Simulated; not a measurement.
# SnO2 monolayer (2H) under uniaxial strain along a, the zigzag direction, with the width clamped

Wanted: the shifts of the zone-centre modes of SnO2 monolayer (2H) with strain.

Method: DFT PBE, scalar-relativistic, plane waves, PAW; PAW set soft_1.

### 1. Set-up

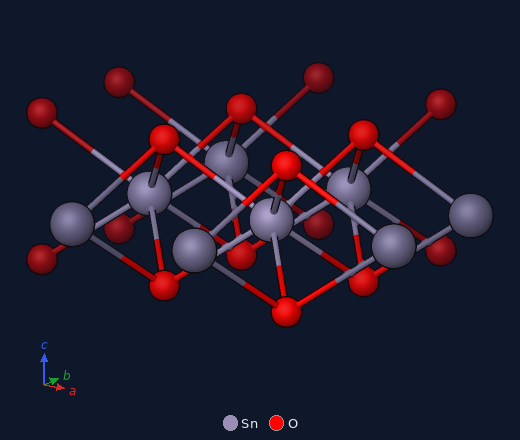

The cell as given, slightly off an axis (tin purple, oxygen red). 2×2×1 cells are drawn. Some periodic images of atoms are drawn too.

The cell holds 3 atoms: 1 Sn and 2 O. Cell: a = 3.320 Å, b = 3.320 Å, c = 28.700 Å, α = 90.0°, β = 90.0°, γ = 120.0°. Vacuum lies along c. The height across the vacuum is the one that the program set for its solve, not the one typed.

### 2. Bringing the structure to rest

Harmonic phonons are second derivatives at a point where the forces vanish, and they are wanted at zero stress, so atoms and cell are relaxed first. The program lengthens the typed cell of 20.0 Å along the normal to 28.7 Å, as its cut-off of the electrostatics needs, and moves no atom.

The input, input.yaml:

```yaml
crystal:
  lattice:
    - [3.32, 0.0, 0.0]
    - [-1.66, 2.8752, 0.0]
    - [0.0, 0.0, 20.0]
  atoms:
    - { symbol: Sn, position: [0.333333, 0.666667, 0.5] }
    - { symbol: O, position: [0.666667, 0.333333, 0.56125] }
    - { symbol: O, position: [0.666667, 0.333333, 0.43875] }
  periodic: [true, true, false]
kpoints:
  mp_grid: { grid: [15, 15, 1] }
hamiltonian:
  xc: pbe
  pseudopotentials: { kind: paw, paw: { folder: soft_1 } }
scf:
  occupations: { method: gaussian, width: 0.1 }
output:
  forces: true
  stress: true
  eigenvalues: true
  write_density: true
  write_potential: true
  elf: true
  volumetric_format: npy
relax:
  adjacent_minimum: "off"
  f_tol: 0.005
  max_steps: 80
  cell: { stress_2d_tol: 0.02 }
```

On the command line:

```bash
> dft run input.yaml --threads 4 --pin off --max-ram 16384MiB --backend cpu --events-out ev --progress --plain --runs-dir out
```

Numbers of over 12 decimals in the logs are rounded to 6 here.

Log:

```text
Warning: crystal.periodic: the lattice vector that does not repeat stood 0.000° off the slab's normal, 20.000 Å along it as the deck builds it. The run solves the slab on a vector along the normal, 28.700 Å long, with every atom where it was (on the deck's vector they left 17.55 Å outside them, and the widest stretch free of ions among them is 1.23 Å). A fractional position that the run reports is one of the run's ce [...]
Warning: the atoms were moved onto the symmetric positions of the space group found under crystal.symmetry.tolerance 1.0e-5 (fractional; no operation is sought that the atoms, as they stand in a round, miss by more than twice it, and no atom is moved by as much as it), and the run uses the moved positions. Before a round's move an operation carried an atom to 4.43e-6 Å from where it should land, the largest such dist [...]
crystal.periodic: the lattice vector that does not repeat stood 0.000° off the slab's normal, 20.000 Å along it as the deck builds it. The run solves the slab on a vector along the normal, 28.700 Å long, with every atom where it was (on the deck's vector they left 17.55 Å outside them, and the widest stretch free of ions among them is 1.23 Å). A fractional position that the run reports is one of the run's cell, which [...]
Engine: dft, aarch64-unknown-linux-gnu
Pseudopotentials: kind: paw
Pseudopotential: Sn, paw, valence charge 14, recommended cutoff 420 eV (normal), soft_1/Sn.paw
Pseudopotential: O, paw, valence charge 6, recommended cutoff 420 eV (normal), soft_1/O.paw
Functional definition: PBE
  parameter kappa = 0.804
  parameter beta = 0.066725
  exchange = pbe_x(kappa = kappa, mu = beta*pi^2/3)
  correlation = pbe_c(beta = beta)
Crystal: 3 atoms, lattice volume = 273.961 Å³
Basis set: ecut = 420 eV, 5447 PW (Γ), exchange–correlation on 48×48×384 points (8 copies of the dense FFT grid, shifted against one another)
Bands: 17, of which v1, the nominal top of the filled ones, is band 13 counted from 1 (12 counted from 0)
Symmetry: 12 space group operations
Space group: P-6m2 (ITA 187), of the structure as read, at distance tolerance 6.5e-5 Å
k-points: 27 of 225 (time reversal used)
Non-local potential: Sn, projectors of the file, l = 0: 2, l = 1: 2, l = 2: 2, l = 3: 1
Non-local potential: O, projectors of the file, l = 0: 2, l = 1: 2, l = 2: 1
PAW form: soft (Blöchl's): semilocal exchange-correlation on the pseudo side does not see the compensation charge
PAW one-centre angular grid: Sn, 590 points (default); XC on 64 Gauss nodes
PAW one-centre angular grid: O, 110 points (default); XC on 64 Gauss nodes
Initial density: superposition of atomic densities (neutral atoms: chi_scale 0, normalization atom)
Initial wavefunctions: pseudopotential atomic-orbital guess
Functional: x = pbe(κ = 0.804, μ = 0.219515), c = pbe(β = 0.066725)
SCF iter   1: F=—  HF=-7159.805420 eV  |F-HF|=—  |Δ(HF+E_count)|=         —  Δρ=5.85e-2  dr2=1.22e1  ethr=3.10e-3  ⟨swp⟩=9.2  Hψ=3349  notcnv=0
preconditioner: auto → none  [insulator: Δε(μ)=1.614 eV  Ē_g=17.567 eV  σ=0.100 eV  W_gap=1.00  n_scr=16 (ndim 8)  ℏωp=11.4 eV  f_vac=0.800  D(μ)=0.00/eV (n_scr^D=0)  ε∞_Penn≈1.4]
SCF iter   2: F=—  HF=-7158.680015 eV  |F-HF|=—  |Δ(HF+E_count)|=    1.13e0  Δρ=5.87e-2  dr2=8.17e0  ethr=3.10e-3  ⟨swp⟩=5.6  Hψ=1832  notcnv=0
preconditioner: auto → LDOS  [insulator: Δε(μ)=0.262 eV  Ē_g=17.814 eV  σ=0.100 eV  W_gap=0.59  n_scr=16 (ndim 8)  ℏωp=11.4 eV  f_vac=0.808  D(μ)=3.30/eV (n_scr^D=12)  ε∞_Penn≈1.4  β→1.0]
SCF iter   3: F=—  HF=-7156.727032 eV  |F-HF|=—  |Δ(HF+E_count)|=    1.95e0  Δρ=6.00e-3  dr2=7.12e-2  ethr=3.10e-3  ⟨swp⟩=5.4  Hψ=1709  notcnv=0
SCF iter   4: F=—  HF=-7156.719180 eV  |F-HF|=—  |Δ(HF+E_count)|=   7.85e-3  Δρ=1.69e-3  dr2=6.96e-3  ethr=2.74e-4  ⟨swp⟩=3.6  Hψ=1236  notcnv=0
SCF iter   5: F=—  HF=-7156.717262 eV  |F-HF|=—  |Δ(HF+E_count)|=   1.92e-3  Δρ=4.18e-4  dr2=4.58e-4  ethr=2.68e-5  ⟨swp⟩=2.9  Hψ=853  notcnv=0
SCF iter   6: F=—  HF=-7156.717251 eV  |F-HF|=—  |Δ(HF+E_count)|=   1.13e-5  Δρ=1.05e-4  dr2=2.86e-5  ethr=1.76e-6  ⟨swp⟩=3.1  Hψ=1044  notcnv=0
SCF iter   7: F=—  HF=-7156.717223 eV  |F-HF|=—  |Δ(HF+E_count)|=   2.74e-5  Δρ=4.63e-5  dr2=4.86e-6  ethr=1.10e-7  ⟨swp⟩=3.0  Hψ=1033  notcnv=0
SCF iter   8: F=—  HF=-7156.717223 eV  |F-HF|=—  |Δ(HF+E_count)|=   4.26e-7  Δρ=7.85e-6  dr2=1.56e-7  ethr=1.87e-8  ⟨swp⟩=3.0  Hψ=960  notcnv=0
SCF iter   9: F=-7156.717223 eV  HF=-7156.717223 eV  |F-HF|=9.70e-9  |Δ(HF+E_count)|=   2.07e-7  Δρ=9.05e-7  dr2=1.88e-9  ethr=3.85e-10  ⟨swp⟩=21.4  Hψ=5392  notcnv=0
SCF 1 converged in 9 iterations: F = -7156.717223 eV  dr2 = 1.88e-9
  greatest PAW one-centre occupation: 0.994 electrons in one spin orbital (limit 2), on the Sn atom at site 0 (counted from 0), in its partial waves of l = 2
relax step   1: F+E_penalty+E_count = -7156.71722296 eV  Δ(F+E_penalty+E_count) = +0.000e0 eV  max|allowed force component| = 1.490e-1 eV/Å  Δτ_max = 0.0000 Å  P = -9.928 N/m  Ω = 273.961 Å³  fix = [c, alpha, beta]  reactions: c -0.000 N/m  (9 SCF iters, dr2 threshold 1.00e-7 eV, accepted)
Crystal: 3 atoms, lattice volume = 247.851 Å³
Basis set: ecut = 420 eV, 4811 PW (Γ), exchange–correlation on 48×48×384 points (8 copies of the dense FFT grid, shifted against one another)
Initial density: handed on by an earlier stage of this run
Initial wavefunctions: those handed on with the density
iter 1 solved again at ethr=1.84e-4 eV; its pass at ethr=3.10e-3 eV (dr2=4.80e-2 eV) is discarded
SCF iter   1: F=—  HF=-7157.069557 eV  |F-HF|=—  |Δ(HF+E_count)|=         —  Δρ=4.26e-3  dr2=4.82e-2  ethr=1.84e-4  ⟨swp⟩=2.3  Hψ=4120  notcnv=0
preconditioner: auto → none  [insulator: Δε(μ)=0.777 eV  Ē_g=18.174 eV  σ=0.100 eV  W_gap=1.00  n_scr=16 (ndim 8)  ℏωp=12.0 eV  f_vac=0.806  D(μ)=0.00/eV (n_scr^D=0)  ε∞_Penn≈1.4]
SCF iter   2: F=—  HF=-7157.065168 eV  |F-HF|=—  |Δ(HF+E_count)|=   4.39e-3  Δρ=3.64e-3  dr2=2.40e-2  ethr=1.84e-4  ⟨swp⟩=2.5  Hψ=837  notcnv=0
SCF iter   3: F=—  HF=-7157.059718 eV  |F-HF|=—  |Δ(HF+E_count)|=   5.45e-3  Δρ=1.17e-3  dr2=1.81e-3  ethr=9.24e-5  ⟨swp⟩=3.0  Hψ=955  notcnv=0
SCF iter   4: F=—  HF=-7157.059666 eV  |F-HF|=—  |Δ(HF+E_count)|=   5.21e-5  Δρ=2.37e-4  dr2=4.96e-5  ethr=6.95e-6  ⟨swp⟩=3.1  Hψ=1091  notcnv=0
SCF iter   5: F=—  HF=-7157.059689 eV  |F-HF|=—  |Δ(HF+E_count)|=   2.31e-5  Δρ=3.72e-5  dr2=1.60e-6  ethr=1.91e-7  ⟨swp⟩=3.8  Hψ=1115  notcnv=0
SCF iter   6: F=-7157.059690 eV  HF=-7157.059690 eV  |F-HF|=1.62e-7  |Δ(HF+E_count)|=   1.24e-6  Δρ=1.16e-5  dr2=1.20e-7  ethr=1.15e-9  ⟨swp⟩=23.3  Hψ=6114  notcnv=0
SCF 2 converged in 6 iterations: F = -7157.059690 eV  dr2 = 1.20e-7
[...]
SCF iter   6: F=—  HF=-7156.528005 eV  |F-HF|=—  |Δ(HF+E_count)|=   7.63e-5  Δρ=4.28e-5  dr2=3.00e-6  ethr=3.03e-7  ⟨swp⟩=3.0  Hψ=961  notcnv=0
SCF iter   7: F=-7156.528004 eV  HF=-7156.528004 eV  |F-HF|=1.43e-7  |Δ(HF+E_count)|=   7.30e-7  Δρ=7.37e-6  dr2=8.79e-8  ethr=1.15e-9  ⟨swp⟩=26.7  Hψ=7291  notcnv=0
SCF 3 converged in 7 iterations: F = -7156.528004 eV  dr2 = 8.79e-8
  greatest PAW one-centre occupation: 0.996 electrons in one spin orbital (limit 2), on the Sn atom at site 0 (counted from 0), in its partial waves of l = 2
relax step   3: F+E_penalty+E_count = -7156.52800398 eV  Δ(F+E_penalty+E_count) = +5.317e-1 eV  max|allowed force component| = 4.001e0 eV/Å  Δτ_max = 0.1730 Å  P = +12.302 N/m  Ω = 223.069 Å³  energy of the carried Pulay correction = +1.660e-2 eV  fix = [c, alpha, beta]  (7 SCF iters, dr2 threshold 3.00e-7 eV, rejected (line search))
[...]
relax step   4: F+E_penalty+E_count = -7157.15446229 eV  Δ(F+E_penalty+E_count) = -9.477e-2 eV  max|allowed force component| = 2.212e-1 eV/Å  Δτ_max = 0.0615 Å  P = -0.318 N/m  Ω = 240.433 Å³  energy of the carried Pulay correction = +1.057e-2 eV  fix = [c, alpha, beta]  reactions: c -0.000 N/m  (11 SCF iters, accepted)
[...]
relax step   5: F+E_penalty+E_count = -7157.15745780 eV  Δ(F+E_penalty+E_count) = -2.996e-3 eV  max|allowed force component| = 7.181e-3 eV/Å  Δτ_max = 0.0100 Å  P = +0.068 N/m  Ω = 239.250 Å³  energy of the carried Pulay correction = +1.096e-2 eV  fix = [c, alpha, beta]  reactions: c +0.000 N/m  (5 SCF iters, dr2 threshold 3.00e-7 eV, accepted)
[...]
relax step   6: F+E_penalty+E_count = -7157.15743184 eV  Δ(F+E_penalty+E_count) = +2.597e-5 eV  max|allowed force component| = 3.786e-4 eV/Å  Δτ_max = 0.0002 Å  P = +0.016 N/m  Ω = 239.363 Å³  energy of the carried Pulay correction = +1.093e-2 eV  fix = [c, alpha, beta]  reactions: c +0.000 N/m  (5 SCF iters, dr2 threshold 7.40e-9 eV, accepted)
[...]
relax step   7: F+E_penalty+E_count = -7157.15278171 eV  Δ(F+E_penalty+E_count) = +4.650e-3 eV  max|allowed force component| = 7.446e-4 eV/Å  Δτ_max = 0.0000 Å  P = -0.122 N/m  Ω = 239.363 Å³  fix = [c, alpha, beta]  reactions: c -0.000 N/m  stress off target by 1.22e-1 N/m on what of the cell is left free  SCF on the basis re-selected at this cell (its energy is not comparable with the rows above)  (8 SCF iters)
[...]
relax step   8: F+E_penalty+E_count = -7157.15291391 eV  Δ(F+E_penalty+E_count) = -1.322e-4 eV  max|allowed force component| = 3.331e-4 eV/Å  Δτ_max = 0.0001 Å  P = -0.003 N/m  Ω = 239.088 Å³  energy of the carried Pulay correction = +9.517e-5 eV  fix = [c, alpha, beta]  reactions: c -0.000 N/m  (4 SCF iters, dr2 threshold 2.39e-8 eV, accepted)
iter 1 solved again at ethr=1.16e-7 eV; its pass at ethr=3.10e-3 eV (dr2=3.02e-5 eV) is discarded
SCF iter   1: F=—  HF=-7157.152772 eV  |F-HF|=—  |Δ(HF+E_count)|=         —  Δρ=4.68e-6  dr2=1.22e-8  ethr=1.16e-7  ⟨swp⟩=6.9  Hψ=6612  notcnv=0
eigensolver tolerance schedule: the retry pair's looser diagonalisation over-reported the residual by 2466.82 of it (diagonalisation noise at 0.10 of the residual, at the tolerance the schedule requests for it); recorded, not acted on — ethr = c·dr2/N_el stays at c = 1.0e-1
preconditioner: auto → none  [insulator: Δε(μ)=0.650 eV  Ē_g=18.663 eV  σ=0.100 eV  W_gap=1.00  n_scr=16 (ndim 8)  ℏωp=12.2 eV  f_vac=0.810  D(μ)=0.00/eV (n_scr^D=0)  ε∞_Penn≈1.4]
SCF iter   2: F=—  HF=-7157.152803 eV  |F-HF|=—  |Δ(HF+E_count)|=   3.07e-5  Δρ=1.98e-6  dr2=3.44e-9  ethr=4.71e-11  ⟨swp⟩=5.3  Hψ=1601  notcnv=0
SCF iter   3: F=—  HF=-7157.152803 eV  |F-HF|=—  |Δ(HF+E_count)|=   1.39e-9  Δρ=7.77e-7  dr2=4.65e-10  ethr=1.32e-11  ⟨swp⟩=3.3  Hψ=818  notcnv=0
SCF iter   4: F=—  HF=-7157.152803 eV  |F-HF|=—  |Δ(HF+E_count)|=  1.82e-10  Δρ=2.08e-7  dr2=1.08e-10  ethr=1.79e-12  ⟨swp⟩=3.3  Hψ=956  notcnv=0
SCF iter   5: F=—  HF=-7157.152803 eV  |F-HF|=—  |Δ(HF+E_count)|=  3.64e-12  Δρ=8.81e-8  dr2=1.36e-11  ethr=1.00e-12  ⟨swp⟩=1.9  Hψ=666  notcnv=0
SCF iter   6: F=-7157.152803 eV  HF=-7157.152803 eV  |F-HF|=5.46e-12  |Δ(HF+E_count)|=    0.00e0  Δρ=3.66e-8  dr2=2.08e-12  ethr=1.00e-12  ⟨swp⟩=16.6  Hψ=4111  notcnv=0
SCF 9 converged in 6 iterations: F = -7157.152803 eV  dr2 = 2.08e-12
relax step   9: F+E_penalty+E_count = -7157.15280276 eV  Δ(F+E_penalty+E_count) = +1.112e-4 eV  max|allowed force component| = 3.937e-4 eV/Å  Δτ_max = 0.0000 Å  P = -0.005 N/m  Ω = 239.088 Å³  fix = [c, alpha, beta]  reactions: c -0.000 N/m  stress off target by 4.76e-3 N/m on what of the cell is left free  SCF on the basis re-selected at this cell (its energy is not comparable with the rows above)  (6 SCF iters)
basis re-selected at this cell: Δ(F+E_penalty+E_count) = +1.112e-4 eV, ΔP = -0.002 N/m vs the last step (what re-selecting the basis moved, of the pressure what is left beyond the Pulay correction that the steps carried, after the strain that the cell walked since its last selection, with what the two solves' SCF thresholds leave and, on support functions, any second-order correction that the steps lacked; it is no m [...]
WARN: The output density's exchange-correlation potential varies sharply where the density is thin. Do not read a vacuum level from v_tot or v_xc, or from such a field of the output density. On a cell that repeats whose density bears no net charge and no dipole along the vacuum's axis use v_es (v_loc + v_h of the components); under efield.dipole_correction with no amplitude use v_es + v_field, which holds any externa [...]
SCF converged after 6 iterations
Free energy (F): -7157.152803 eV
Harris-Foulkes:  -7157.152803 eV  (|F-HF|=5.46e-12)
Internal energy: -7157.152803 eV  (E = F + TS)
E sigma→0 (E₀):  -7157.152803 eV
Entropy (-TS):   -0.000000 eV (-0.000 meV/atom)
Fermi energy:    -8.110174 eV
--- Per-component energies (eV) ---
  E_band       = -525.917025
  E_kinetic    = 503.439749
  E_local      = -46079.604720  (includes V_loc(G=0)·N_el)
  E_nonlocal   = 249.414224
  E_hartree    = 22737.435717
  E_xc         = -267.488480
  E_vxc        = -261.181817  (∫ρ·V_xc dr)
  E_paw        = -4696.752418  (= ΣΔE_a)
  E_vpaw       = -412.857595  (= ΣTr[D̂ρ^β])
  E_aug_tail   = 0.001687  (compensation charges beyond the density's cutoff)
  E_ewald      = 20396.401439
  E_smearing   = -0.000000  (= −TS)
  E_closure    = -0.000000  (closes the sum)
  Σ components = -7157.152803   (vs F -7157.152803, Δ=0.00e0)
--- Forces (eV/Å), atoms counted from 1 ---
  atom   1  Sn     0.00000000     0.00000000     0.00000000
  atom   2  O      0.00000000    -0.00000000    -0.00039368
  atom   3  O      0.00000000    -0.00000000     0.00039368
  max |Σ_I F_I| component: 1.85e-17 eV/Å
--- 2D stress c σ (N/m, compression-positive) ---
       -0.004755       0.000000       0.000000
        0.000000      -0.004755       0.000000
        0.000000       0.000000       0.000000
  P = ½ c Tr σ = -0.0048 N/m
--- Band table (eV; the first three rows and the last of 27) ---
  k-point 0: bands = [... 9 lower, -9.8232, -9.2641, -9.2641, -9.1263, -7.8015, -2.7604, -0.3422, -0.1031]
  k-point 1: bands = [... 9 lower, -9.8835, -9.4393, -9.2718, -9.0976, -7.5176, -2.5418, -0.2633, -0.0113]
  k-point 2: bands = [... 9 lower, -10.0514, -9.8809, -9.2936, -9.0249, -6.9339, -1.9684, -0.0517, 0.2632]
  k-point 26: bands = [... 9 lower, -11.6917, -11.4613, -10.3730, -8.4516, -3.7964, -3.6211, 1.2365, 1.9065]
--- Relaxed structure (7 steps of the walk, 6 accepted, 2 SCFs on fresh bases) ---
  F+E_penalty+E_count = -7157.15280276 eV   max|allowed force component| = 3.937e-4 eV/Å   (the final SCF, on the basis selected at the relaxed cell)
  cell:  # Å, volume = 239.0884 Å³
    - [3.101509, 0, 0.0]
    - [-1.550754, 2.685985, 0.0]
    - [0.0, 0.0, 28.700000]
  atoms:
    - { symbol: Sn, position: [0.333333, 0.666667, 0.348432] }
    - { symbol: O, position: [0.666667, 0.333333, 0.391298] }
    - { symbol: O, position: [0.666667, 0.333333, 0.305566] }
```

Wall time 37 s (4 threads of Arm Neoverse V1, shared host); peak memory 0.57 GiB.

Relaxation path:

```csv
step,energy less that of the first step (eV),largest force component (eV/Å),volume (Å³)
1,0.0000,0.1490,273.96
2,-0.3425,1.1153,247.85
3,0.1892,4.0012,223.07
4,-0.4372,0.2212,240.43
5,-0.4402,0.0072,239.25
6,-0.4402,0.0004,239.36
7*,-0.4356,0.0007,239.36
8,-0.4357,0.0003,239.09
9*,-0.4356,0.0004,239.09
```

Relaxation steps marked * repeat the geometry before them on a plane-wave basis chosen anew for their cell, so energy and pressure can jump there. Relaxation step 3 was tried and not accepted.

Forces are held to the 12 operations that the run works with; a distortion that breaks them can't arise in this run.

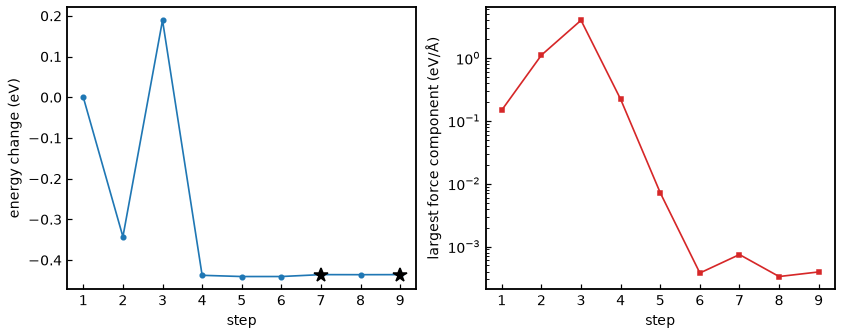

Energy and largest force along the relaxation. Stars mark steps on a basis chosen anew.

| cell as run | before | after | change |
| --- | --- | --- | --- |
| a (Å) | 3.320 | 3.102 | -6.6 % |
| b (Å) | 3.320 | 3.102 | -6.6 % |

Final coordinates:

```xyz
3
Lattice="3.1015 0.0000 0.0000 -1.5508 2.6860 0.0000 0.0000 0.0000 28.7000" Properties=species:S:1:pos:R:3
Sn    0.0000    1.7907   10.0000
O     1.5508    0.8953   11.2303
O     1.5508    0.8953    8.7697
```

This step gave:

```yaml
gap_on_the_k_mesh: 0.6501 eV
area_per_atom: 2.777 Å²
```

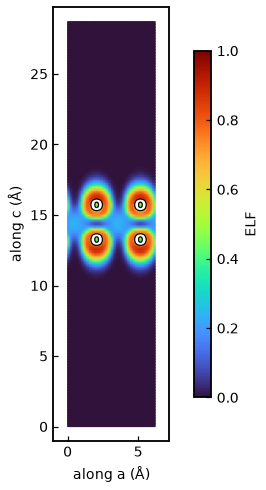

ELF in the ac plane at fractional y = 0.333, with atoms of O within 0.2 Å of it. It is the smooth field of the valence electrons, not physical close to the nuclei.

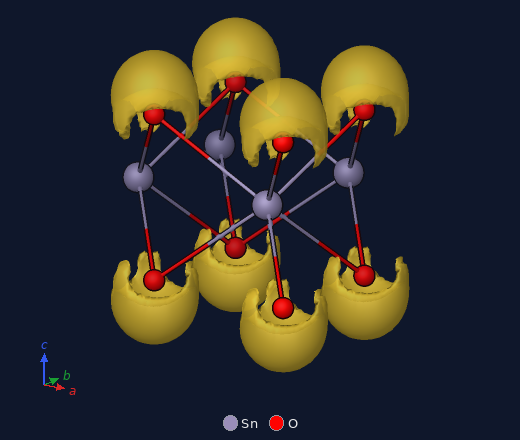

Surface of ELF = 0.81. 2×2×1 cells are drawn.

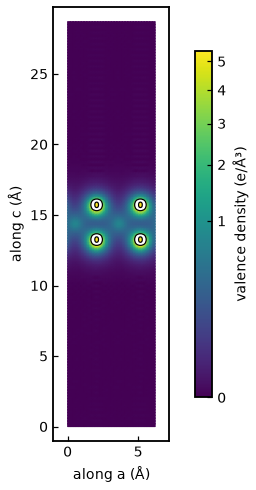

Valence density in the ac plane at fractional y = 0.333, with atoms of O within 0.2 Å of it. It is the smooth field of the valence electrons, not physical close to the nuclei. The colour scale is stretched toward low values.

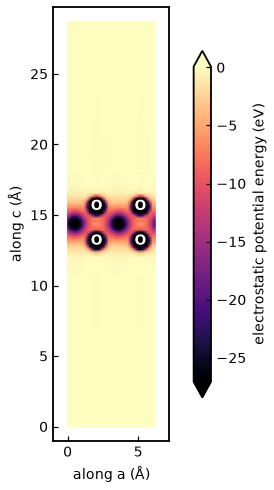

Electrostatic potential energy in the ac plane at fractional y = 0.333, with atoms of O within 0.2 Å of it. With pseudopotentials it is smooth inside the atoms' cores, unlike the true potential.

### 3. Relaxation

The relaxation is repeated from its end, on the mesh and smearing that suit the cell and gap now reached.

input.yaml, the sections that differ from step 2:

```yaml
crystal:
  lattice:
    - [3.1015086663, 0.0, 0.0]
    - [-1.5507543331, 2.685985295, 0.0]
    - [0.0, 0.0, 28.7]
  atoms:
    - { symbol: Sn, position: [0.3333333333, 0.6666666667, 0.3484320557] }
    - { symbol: O, position: [0.6666666667, 0.3333333333, 0.3912981121] }
    - { symbol: O, position: [0.6666666667, 0.3333333333, 0.3055659994] }
  periodic: [true, true, false]
kpoints:
  mp_grid: { grid: [12, 12, 1] }
scf:
  occupations: { method: gaussian, width: 0.02 }
# hamiltonian, output, relax: as in step 2
```

Log:

```text
[...]
Crystal: 3 atoms, lattice volume = 239.088 Å³
Basis set: ecut = 420 eV, 4631 PW (Γ), exchange–correlation on 48×48×384 points (8 copies of the dense FFT grid, shifted against one another)
Bands: 17, of which v1, the nominal top of the filled ones, is band 13 counted from 1 (12 counted from 0)
Symmetry: 12 space group operations
[...]
--- Relaxed structure (1 steps of the walk, 1 accepted, 1 SCFs on fresh bases) ---
[...]
cell:  # Å, volume = 239.0884 Å³
    - [3.101509, -2.8867610028260496e-11, 0.0]
    - [-1.550754, 2.685985, 0.0]
    - [0.0, 0.0, 28.7]
  atoms:
    - { symbol: Sn, position: [0.333333, 0.666667, 0.348432] }
    - { symbol: O, position: [0.666667, 0.333333, 0.391298] }
    - { symbol: O, position: [0.666667, 0.333333, 0.305566] }
[key lines of the parts left out:]
SCF converged after 6 iterations
Free energy (F): -7157.152813 eV
Fermi energy:    -8.126319 eV
P = ½ c Tr σ = -0.0049 N/m
```

It took 6.3 s on 4 threads; peak memory 0.51 GiB.

Little changed from the start: no atom moved by 0.005 Å and no cell edge by 0.1 %.

[end of part 1 of 3]

[Logs are printed without paths, hosts, clocks, repeated set-up lines and the standing remarks that a program may print on its own settings, such as how far it seeks lower states.]

[Hosts, paths, dates, database ids (printed as entryN), source tags and the programs' standing remarks are cut or masked in the printed files.]
